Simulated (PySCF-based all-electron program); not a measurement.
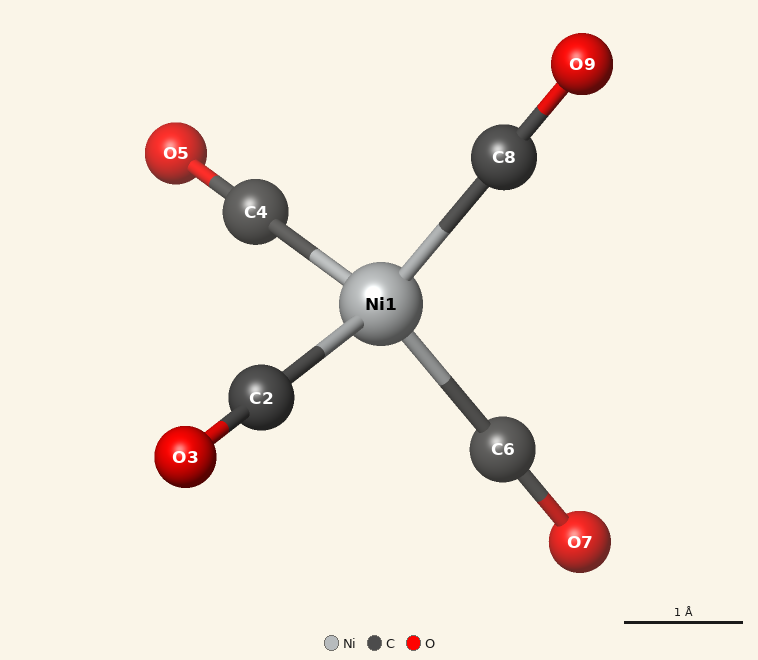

Figure drawn from computed geometries-based all-electron program.

Numbered structure. The species is neutral and a spin singlet. Geometry: a fixed input geometry, not necessarily a minimum.

List the bonds and their lengths.

```
  bond  length (Å)
Ni1–C2       1.809
Ni1–C4       1.809
Ni1–C6       1.809
Ni1–C8       1.809
 C2–O3       1.149
 C4–O5       1.149
 C6–O7       1.149
 C8–O9       1.149
```
